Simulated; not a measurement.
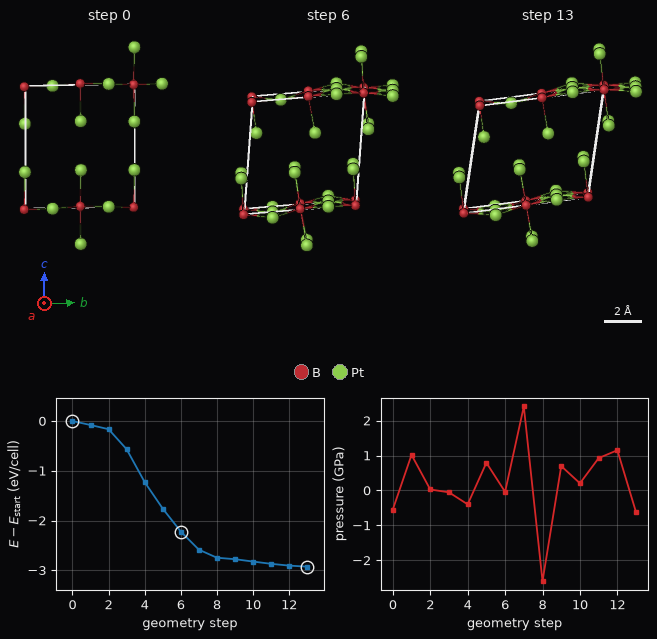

Frames of a relaxation of solid BPt$_{3}$ (a generated structure, set up in P1) (coarse preliminary run), marked on the history of the run. Style: ball-and-stick. Shown: the cell of the calculation, along the a axis.

Computed with an electronic-structure code, DFT PBE, scalar-relativistic, plane waves, PAW. Set-up: plane-wave cutoff 420 eV; k-point mesh 8 × 4 × 4; occupations gaussian; smearing width 0.2 eV; no spin polarisation; cell and atoms relaxed; force threshold 0.025 eV/Å; at most 60 steps.

### Describe the path.

The run was cut off at its time limit before the relaxation converged, so the last structure is only a point on the way. The energy falls by 2.928 eV per cell of the calculation in 13 geometry steps. Largest force component: 1.1 eV/Å at the start, 0.039 eV/Å at the end. The pressure goes from −0.55 to −0.63 GPa. A Pt atom moves most relative to the cell: 0.85 Å roughly along [3 −2 1]. By element the largest moves are Pt 0.85 Å, B 0.10 Å. The volume changes by −10.4 %, with a 3.057 → 2.857 Å (−6.5 %), b 6.061 → 6.945 Å (+14.6 %), c 6.808 → 6.083 Å (−10.7 %), α 88.9° → 74.5°, β 93.1° → 103.5°. Some distances before and after: B–Pt 2.046 → 2.256 Å, B–Pt 2.073 → 2.262 Å, Pt–Pt 2.707 → 2.838 Å, B–Pt 2.159 → 2.249 Å. Among the angles between lasting bonds that change: Pt–B–Pt 95.9° → 78.5°, B–Pt–B 95.9° → 78.5°, Pt–B–Pt 86.7° → 101.0°. The space group stays P1 (No. 1). From step 0 to 6: a Pt atom moves most (0.72 Å), volume −8.7 %, energy −2.223 eV per cell of the calculation. From step 6 to 13: a Pt atom moves most (0.21 Å), volume −1.9 %, energy −0.705 eV per cell of the calculation.

| step | E − E(0), meV/atom | largest force component, eV/Å | pressure, GPa | volume, Å³/atom |
| --- | --- | --- | --- | --- |
| 0 | 0.00 | 1.0528 | -0.55 | 15.744 |
| 1 | -9.96 | 0.4736 | 1.02 | 15.534 |
| 2 | -20.46 | 0.2989 | 0.03 | 15.597 |
| 3 | -70.87 | 0.6902 | -0.05 | 15.374 |
| 4 | -153.45 | 0.7656 | -0.40 | 15.016 |
| 5 | -220.14 | 0.4832 | 0.79 | 14.613 |
| 6 | -277.82 | 0.6102 | -0.04 | 14.379 |
| 7 | -323.22 | 0.5925 | 2.40 | 14.022 |
| 8 | -343.51 | 0.2671 | -2.60 | 14.317 |
| 9 | -347.19 | 0.1434 | 0.70 | 14.105 |
| 10 | -353.14 | 0.0967 | 0.20 | 14.113 |
| 11 | -358.81 | 0.1527 | 0.93 | 14.045 |
| 12 | -363.32 | 0.1922 | 1.15 | 14.008 |
| 13 | -365.99 | 0.0395 | -0.63 | 14.100 |

Run time: the PBE cell relaxation behind this (8 atoms in its input) was stopped at its time limit after 9.7 min of wall time on one thread of Intel Xeon Platinum 8488C (Sapphire Rapids), with a peak memory of 0.69 GiB. Command: `dft run input.yaml --threads 1 --pin off --max-ram 2560MiB --backend cpu --events-out ev --progress --plain --runs-dir out`. The host was shared, so the time is rough. The program was a development build.
